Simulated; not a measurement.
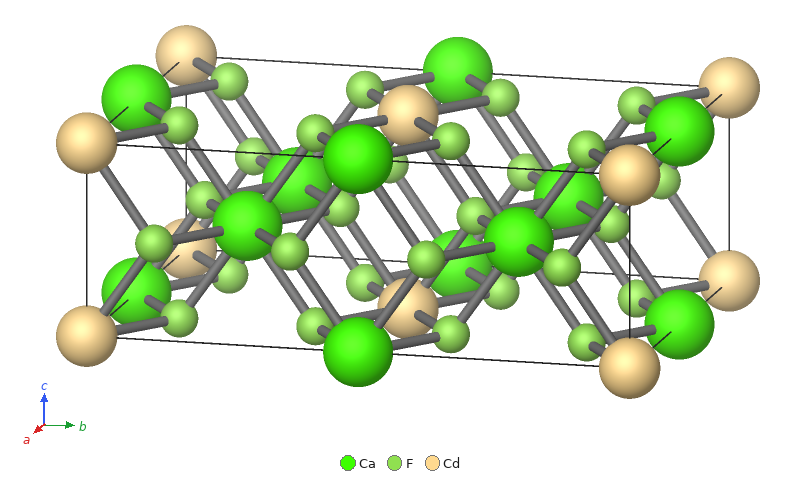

Ball-and-stick representation of a periodic structure, projected slightly off an axis. The edges of the conventional unit cell are marked.

Ca₃CdF₈, space group Cmmm (No. 65), a = 7.679 Å, b = 10.854 Å, c = 3.835 Å, α = 90.00°, β = 90.00°, γ = 90.00°. Origin of the cell: a structure type filled with these elements by a generator (whether the compound takes this form wasn't checked). Earlier steps of the study, as a rule a relaxation of our own, may have changed the cell and positions, so they can lie some per cent off the listed ones. It went into a calculation with the program.

This one geometry was computed with an electronic-structure code (DFT, plane waves, PAW) at five levels of theory: PBE0, PBE, PBE with spin-orbit coupling, HSE06 and r2SCAN. It was relaxed beforehand with r2SCAN.

Question: Which level gives the highest pressure at this volume, and what does that say about its equilibrium volume?

Answer: Highest: PBE (3.9 GPa) and PBE with spin-orbit coupling (3.9 GPa), which points to the largest equilibrium volume. Lowest, with the smallest volume: r2SCAN (0.0 GPa). Levels within 0.5 GPa of each other can't be told apart.

Question: How does the band gap change with the level of theory?

Answer: PBE with spin-orbit coupling: a gap of 5.32 eV, indirect; PBE: a gap of 5.33 eV, indirect; r2SCAN: a gap of 6.02 eV, indirect; HSE06: a gap of 7.44 eV, indirect; PBE0: a gap of 8.21 eV, indirect.

Question: Collect the results in a table.

Answer:
| level | cutoff (eV) | k-mesh of the run's cell | gap (eV) | pressure (GPa) |
| --- | --- | --- | --- | --- |
| PBE0 | 420 | 2×2×4 | 8.21 | 1.3 |
| PBE | 420 | 4×4×6 | 5.33 | 3.9 |
| PBE with spin-orbit coupling | 420 | 4×4×6 | 5.32 | 3.9 |
| HSE06 | 420 | 2×2×4 | 7.44 | 1.5 |
| r2SCAN | 500 | 4×4×6 | 6.02 | 0.0 |

Gaps are taken on the k-mesh, the band path or extra points of each run.

Cost: 5 timed runs behind this (inputs of 12 atoms) took 5.2 to 34 s of wall time each (median 8.5 s), on one NVIDIA H100 GPU, with 2 threads of AMD EPYC 7R13 (Zen 3). Of these: r2SCAN single point, 5.2 s; PBE band structure, 6.5 s; HSE06 single point, 25 s; PBE0 single point, 34 s. The times give a sense of scale, and aren't a controlled comparison. The hosts were shared with other jobs. The program was a development build.
